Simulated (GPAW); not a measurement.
# Work function of 1T-SnI2 monolayer at several levels, part 2 of 2

How far do functional and basis move the work function of 1T-SnI2 monolayer? Where a layer proves gapped, the work function hangs on where the smearing puts the Fermi level, and the band edges take its place.

GPAW 26.7.0; GPAW, PAW setups; layer in a repeated cell with vacuum, relaxation of atoms and in-plane cell (the session's first sound run).

So far, upper work function (eV): step 3 (the slab's potential, PBE, GPAW) 4.88; step 4 (self-consistent run: xc = "vdW-DF2", GPAW, PAW setups, GPAW) 5.22; step 5 (OptPBE vdW: xc = "optPBE-vdW", GPAW, PAW setups, GPAW) 5.06.

## Step 6: Self-consistent run: xc = "revPBE"

Level of this step: GPAW, PAW setups; slab in vacuum (GPAW).

The same geometry under revPBE, to see how far the functional moves the levels against the vacuum.

Input file run.py:

```python
import json
import numpy as np
from ase import Atoms
from gpaw import GPAW, PW

slab = Atoms(
    ['I', 'Sn', 'I'],
    positions=[
        [2.28119, 1.31705, 9.00000],
        [0.00000, 0.00000, 10.85445],
        [-0.00000, 2.63409, 12.70888]],
    cell=[[4.56238, 0.0, 0.0], [-2.28119, 3.95114, 0.0], [0.0, 0.0, 21.7089]],
    pbc=[True, True, False])

slab.calc = GPAW(mode=PW(400), xc='revPBE', kpts={'size': (9, 9, 1), 'gamma': True},
                 occupations={'name': 'fermi-dirac', 'width': 0.05}, nbands='200%',
                 convergence={'density': 1e-05}, maxiter=200,
                 poissonsolver={'dipolelayer': 'xy'},
                 symmetry={'tolerance': 1e-3}, txt='slab.txt')
result = {}
energy = slab.get_potential_energy()
fermi = slab.calc.get_fermi_level()
v = slab.calc.get_electrostatic_potential().mean((0, 1)) - fermi
n = slab.calc.get_pseudo_density().mean((0, 1))
L = slab.cell[2, 2]
z = np.arange(len(v)) * L / len(v)
low, high = slab.positions[:, 2].min(), slab.positions[:, 2].max()
below, above = np.interp([low - 6.8, high + 6.8], z, v)
slopes = [np.interp(x, z, np.gradient(v, z)) for x in (low - 6.8, high + 6.8)]
eps = np.array([[slab.calc.get_eigenvalues(k, s) for k in range(len(slab.calc.get_ibz_k_points()))]
                for s in range(slab.calc.get_number_of_spins())]) - fermi
top, bottom = eps[eps < 0].max(), eps[eps > 0].min()
dipole = slab.get_dipole_moment()[2]
print(f'energy {energy:.4f} eV, Fermi level {fermi:.4f} eV, dipole {dipole:.5f} e A')
print(f'potential 6.8 A off the faces, from the Fermi level: lower {below:.4f} eV, upper {above:.4f} eV')
print(f'slope of the potential there: lower {slopes[0]:.5f}, upper {slopes[1]:.5f} eV/A')
print(f'nearest levels on the mesh: {top:.4f} and {bottom:.4f} eV')
print('magnetic moment', round(slab.get_magnetic_moment(), 3))
result.update(energy=energy, fermi=fermi, dipole=dipole, below=below, above=above, slopes=slopes, edges=[top, bottom],
              z=z.tolist(), v=v.tolist(), n=n.tolist(), positions=slab.positions.tolist(),
              forces=slab.get_forces(apply_constraint=False).tolist(), moments=slab.get_magnetic_moments().tolist())
json.dump(result, open('result.json', 'w'))
```

Launch:

```sh
$ OMP_NUM_THREADS=1 OPENBLAS_NUM_THREADS=1 python run.py
```

Log:

```text
energy -7.8535 eV, Fermi level -2.0377 eV, dipole -0.00002 e A
potential 6.8 A off the faces, from the Fermi level: lower 4.7344 eV, upper 4.7363 eV
slope of the potential there: lower -0.00004, upper 0.00004 eV/A
nearest levels on the mesh: -1.1723 and 0.9570 eV
magnetic moment 0.0
```

The job ended after 27 s (1 thread of INTEL XEON PLATINUM 8581C at 2.10GHz (Emerald Rapids), shared host; peak memory 0.28 GiB).

This step gave:

```
levels nearest the Fermi level on the mesh : -1.172, 0.9570 eV from the Fermi level
upper work function                        : 4.736 eV
lower work function                        : 4.734 eV
upper ionisation energy                    : 5.909 eV
```

The electrostatic potential energy of an electron (without an applied field's), less the Fermi level, planar mean by z:

```
z (Å)  electrostatic potential energy of an electron (without an applied field's), less the Fermi level, planar mean (eV)
    0                                                                                                                4.74
    2                                                                                                                4.73
    4                                                                                                                4.73
    6                                                                                                                4.73
    8                                                                                                                2.44
   10                                                                                                               -1.64
   12                                                                                                               -2.51
   14                                                                                                                3.75
   16                                                                                                                4.73
   18                                                                                                                4.74
   20                                                                                                                4.74
```

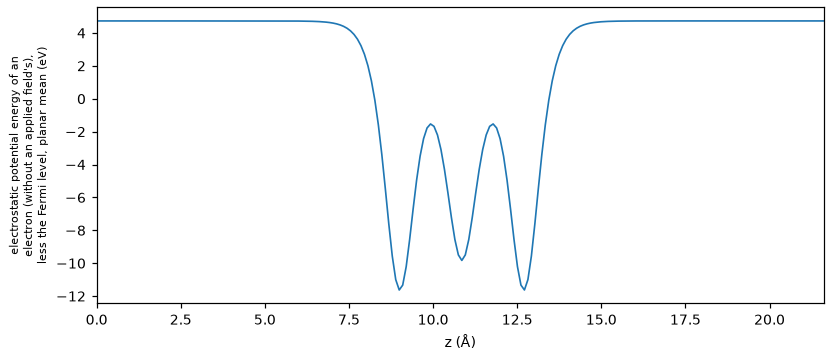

Electrostatic potential energy of an electron (without an applied field's), less the Fermi level, planar mean against z.

The highest filled level lies 1.17 eV under the Fermi level, so the ionisation energy from the upper face is 4.736 + 1.17 = 5.909 eV, against 5.994 eV in the base run.

## Step 7: Self-consistent run: xc = "RPBE"

The same geometry under RPBE, to see how far the functional moves the levels against the vacuum.

Edit run.py of step 6 so:

```diff
@@ -14,3 +14,3 @@
 
-slab.calc = GPAW(mode=PW(400), xc='revPBE', kpts={'size': (9, 9, 1), 'gamma': True},
+slab.calc = GPAW(mode=PW(400), xc='RPBE', kpts={'size': (9, 9, 1), 'gamma': True},
                  occupations={'name': 'fermi-dirac', 'width': 0.05}, nbands='200%',
```

Log:

```text
energy -7.7980 eV, Fermi level -2.0240 eV, dipole -0.00002 e A
potential 6.8 A off the faces, from the Fermi level: lower 4.7305 eV, upper 4.7324 eV
slope of the potential there: lower -0.00004, upper 0.00004 eV/A
nearest levels on the mesh: -1.1789 and 0.9685 eV
magnetic moment 0.0
```

It took 28 s on 1 thread; peak memory 0.28 GiB.

This step gave:

* dipole along the normal: -2.04e-5 e·Å
* levels nearest the Fermi level on the mesh: -1.179, 0.9685 eV from the Fermi level
* upper work function: 4.732 eV
* lower work function: 4.730 eV
* upper ionisation energy: 5.911 eV

Table of electrostatic potential energy of an electron (without an applied field's), less the Fermi level, planar mean by z:

```
z (Å)  electrostatic potential energy of an electron (without an applied field's), less the Fermi level, planar mean (eV)
    0                                                                                                                4.73
    2                                                                                                                4.73
    4                                                                                                                4.73
    6                                                                                                                4.72
    8                                                                                                                2.42
   10                                                                                                               -1.68
   12                                                                                                               -2.55
   14                                                                                                                3.73
   16                                                                                                                4.73
   18                                                                                                                4.73
   20                                                                                                                4.73
```

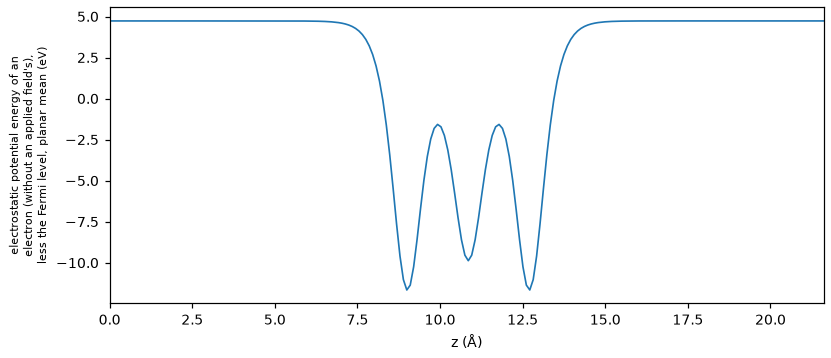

Electrostatic potential energy of an electron (without an applied field's), less the Fermi level, planar mean, plotted against z.

The highest filled level lies 1.18 eV under the Fermi level, so the ionisation energy from the upper face is 4.732 + 1.18 = 5.911 eV, against 5.994 eV in the base run.

## Step 8: Self-consistent run: xc = "LDA"

The same geometry under LDA, to see how far the functional moves the levels against the vacuum.

Edit run.py of step 7 so:

```diff
@@ -14,3 +14,3 @@
 
-slab.calc = GPAW(mode=PW(400), xc='RPBE', kpts={'size': (9, 9, 1), 'gamma': True},
+slab.calc = GPAW(mode=PW(400), xc='LDA', kpts={'size': (9, 9, 1), 'gamma': True},
                  occupations={'name': 'fermi-dirac', 'width': 0.05}, nbands='200%',
```

Log:

```text
energy -9.7871 eV, Fermi level -2.5358 eV, dipole -0.00002 e A
potential 6.8 A off the faces, from the Fermi level: lower 5.2131 eV, upper 5.2151 eV
slope of the potential there: lower -0.00004, upper 0.00004 eV/A
nearest levels on the mesh: -1.0279 and 0.9069 eV
magnetic moment 0.0
```

The job ended after 24 s (1 thread; peak memory 0.25 GiB).

Numbers from this step:

```
dipole along the normal                    : -1.73e-5 e·Å
levels nearest the Fermi level on the mesh : -1.028, 0.9069 eV from the Fermi level
upper work function                        : 5.215 eV
lower work function                        : 5.213 eV
upper ionisation energy                    : 6.243 eV
```

Table of electrostatic potential energy of an electron (without an applied field's), less the Fermi level, planar mean by z:

```
z (Å)  electrostatic potential energy of an electron (without an applied field's), less the Fermi level, planar mean (eV)
    0                                                                                                                5.21
    2                                                                                                                5.21
    4                                                                                                                5.21
    6                                                                                                                5.21
    8                                                                                                                2.92
   10                                                                                                               -1.05
   12                                                                                                               -1.94
   14                                                                                                                4.23
   16                                                                                                                5.21
   18                                                                                                                5.22
   20                                                                                                                5.22
```

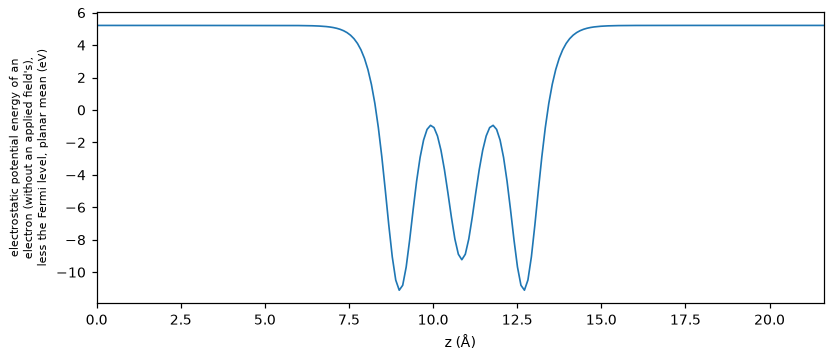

Electrostatic potential energy of an electron (without an applied field's), less the Fermi level, planar mean, plotted against z.

The highest filled level lies 1.03 eV under the Fermi level, so the ionisation energy from the upper face is 5.215 + 1.03 = 6.243 eV, against 5.994 eV in the base run.

## Step 9: Real-space grid: mode = "fd"

A real-space grid is a second complete basis, so it checks the plane-wave result.

Edit run.py of step 8 so:

```diff
@@ -3,3 +3,3 @@
 from ase import Atoms
-from gpaw import GPAW, PW
+from gpaw import GPAW
 
@@ -14,3 +14,3 @@
 
-slab.calc = GPAW(mode=PW(400), xc='LDA', kpts={'size': (9, 9, 1), 'gamma': True},
+slab.calc = GPAW(mode='fd', h=0.18, xc='PBE', kpts={'size': (9, 9, 1), 'gamma': True},
                  occupations={'name': 'fermi-dirac', 'width': 0.05}, nbands='200%',
```

Log:

```text
energy -8.6769 eV, Fermi level -4.8988 eV, dipole -0.00022 e A
potential 6.8 A off the faces, from the Fermi level: lower 4.8978 eV, upper 4.8998 eV
slope of the potential there: lower -0.00000, upper 0.00000 eV/A
nearest levels on the mesh: -1.0916 and 0.9633 eV
magnetic moment 0.0
```

It took 79 s on 1 thread; peak memory 0.62 GiB.

This step gave:

* dipole along the normal: -2.22e-4 e·Å
* levels nearest the Fermi level on the mesh: -1.092, 0.9633 eV from the Fermi level
* upper work function: 4.900 eV
* lower work function: 4.898 eV
* upper ionisation energy: 5.991 eV

The highest filled level lies 1.09 eV under the Fermi level, so the ionisation energy from the upper face is 4.900 + 1.09 = 5.991 eV, against 5.994 eV in the base run.

## Step 10: Atomic orbitals: mode = "lcao"

Atom-centred orbitals end a few angstrom from the surface, which tests how much the density's tail matters.

Edit run.py of step 9 so:

```diff
@@ -14,4 +14,4 @@
 
-slab.calc = GPAW(mode='fd', h=0.18, xc='PBE', kpts={'size': (9, 9, 1), 'gamma': True},
-                 occupations={'name': 'fermi-dirac', 'width': 0.05}, nbands='200%',
+slab.calc = GPAW(mode='lcao', basis='dzp', h=0.18, xc='PBE', kpts={'size': (9, 9, 1), 'gamma': True},
+                 occupations={'name': 'fermi-dirac', 'width': 0.05}, nbands='120%',
                  convergence={'density': 1e-05}, maxiter=200,
```

Log:

```text
energy -7.7087 eV, Fermi level -4.5948 eV, dipole -0.00022 e A
potential 6.8 A off the faces, from the Fermi level: lower 4.5938 eV, upper 4.5958 eV
slope of the potential there: lower 0.00000, upper 0.00000 eV/A
nearest levels on the mesh: -1.1533 and 0.9664 eV
magnetic moment 0.0
```

Run time: 15 s. Hardware: 1 thread; peak memory 0.28 GiB.

This step gave:

| Property | Result |
| --- | --- |
| levels nearest the Fermi level on the mesh | -1.153, 0.9664 eV from the Fermi level |
| upper work function | 4.596 eV |
| lower work function | 4.594 eV |
| upper ionisation energy | 5.749 eV |

The highest filled level lies 1.15 eV under the Fermi level, so the ionisation energy from the upper face is 4.596 + 1.15 = 5.749 eV, against 5.994 eV in the base run.

## Step 11: All levels side by side

Times are for 1 thread of INTEL XEON PLATINUM 8581C at 2.10GHz (Emerald Rapids), shared host. The series side by side:

```
no.         run  upper ionisation energy (eV)  time  memory (GiB)
  1          pw                         5.994  25 s          0.27
  2     vdW DF2                         6.357  39 s          0.57
  3  optPBE vdW                         6.205  39 s          0.57
  4      revPBE                         5.909  27 s          0.28
  5        RPBE                         5.911  28 s          0.28
  6         LDA                         6.243  24 s          0.25
  7          fd                         5.991  79 s          0.62
  8        lcao                         5.749  15 s          0.28
```

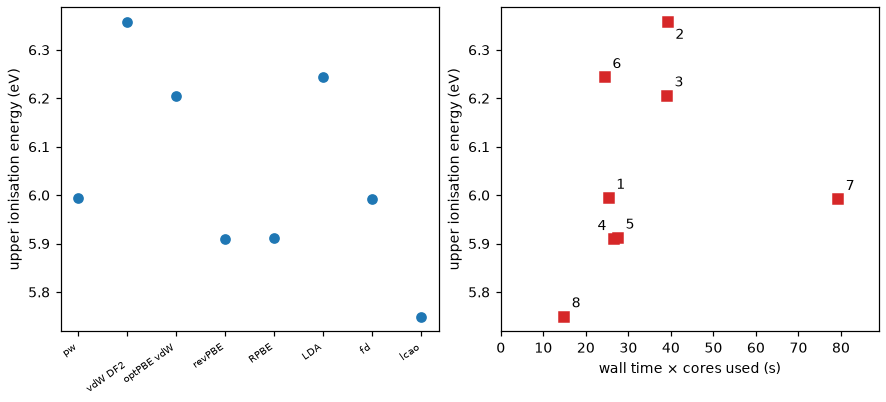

The series as plots; the last panel sets the first result against cost, with the runs numbered as in the table.

## Step 12: Side by side

Results and costs are gathered.

This step: comparison of work functions, dipole and cost (GPAW 26.7.0).

Ladder, by row:

```
      step  code  work function, upper (eV)  work function, lower (eV)  dipole (e Å)  wall time (s)  peak memory (GiB)  threads
        pw  GPAW                      4.883                      4.881      -1.97e-5          25.36               0.27        1
   vdW-DF2  GPAW                      5.222                      5.221      -2.03e-5          39.25               0.57        1
optPBE-vdW  GPAW                      5.065                      5.063      -2.02e-5          39.06               0.57        1
    revPBE  GPAW                      4.736                      4.734      -2.02e-5          26.65               0.28        1
      RPBE  GPAW                      4.732                       4.73      -2.04e-5          27.55               0.28        1
       LDA  GPAW                      5.215                      5.213      -1.73e-5          24.45               0.25        1
        fd  GPAW                        4.9                      4.898      -2.22e-4          79.32               0.62        1
      lcao  GPAW                      4.596                      4.594      -2.22e-4          14.87               0.28        1
```

## Step 13: A changed run

One more run, with changed settings.

This step: GPAW, PAW setups; slab in vacuum (GPAW 26.7.0).

Edit run.py of step 10 so:

```diff
@@ -3,3 +3,3 @@
 from ase import Atoms
-from gpaw import GPAW
+from gpaw import GPAW, PW
 
@@ -12,7 +12,7 @@
     cell=[[4.56238, 0.0, 0.0], [-2.28119, 3.95114, 0.0], [0.0, 0.0, 21.7089]],
-    pbc=[True, True, False])
+    pbc=[True, True, True])
 
-slab.calc = GPAW(mode='lcao', basis='dzp', h=0.18, xc='PBE', kpts={'size': (9, 9, 1), 'gamma': True},
-                 occupations={'name': 'fermi-dirac', 'width': 0.05}, nbands='120%',
-                 convergence={'density': 1e-05}, maxiter=200,
+slab.calc = GPAW(mode=PW(400), xc='PBE', kpts={'size': (9, 9, 1), 'gamma': True},
+                 occupations={'name': 'fermi-dirac', 'width': 0.05}, nbands='200%',
+                 convergence={'density': 1e-05}, maxiter=100,
                  poissonsolver={'dipolelayer': 'xy'},
```

Log:

```text
AssertionError
```

Elapsed: 0.88 s, on 1 thread; peak memory 0.16 GiB.

The program refused the input before any cycle.

The fault put into the input: a dipole layer in a cell that repeats along the normal (pbc_z = true).

## Step 14: Results

```
work function, both faces (Fermi level placed in the gap by the smearing)        : 4.88 eV
ionisation energy from the upper face (highest filled level on the mesh)         : 5.99 eV
electron affinity from the upper face (lowest empty Kohn-Sham level on the mesh) : 3.94 eV
dipole along the normal                                                          : -2.0e-5 e Å, near the numerical noise
```

What this shows: With plane waves and PBE the ionisation energy from the upper face is 5.99 eV and the Kohn-Sham electron affinity 3.94 eV. The levels nearest the Fermi level on the mesh lie 2.06 eV apart, so the slab is gapped there: the smearing puts the Fermi level inside the gap, and from either face the ionisation energy is the work function plus 1.1 eV. Both are Kohn-Sham levels on the mesh, and semilocal gaps are too small, so the affinity tends to come out too large and the ionisation energy too small. Work functions of a gapped slab move with the place of the Fermi level in the gap; over the runs without a planted fault the highest filled level on the mesh lies 5.75 (lcao) to 6.36 eV (vdW-DF2) under the upper vacuum level. With elements this heavy, spin-orbit coupling can move band edges by tenths of an eV. The layer's cell and atoms come from the relaxation; spin-orbit coupling and temperature are left out.

[Logs are printed without paths, hosts, clocks, repeated set-up lines and the standing remarks that a program may print on its own settings, such as how far it seeks lower states.]

[Hosts, paths, dates, database ids (printed as entryN), source tags and the programs' standing remarks are cut or masked in the printed files.]
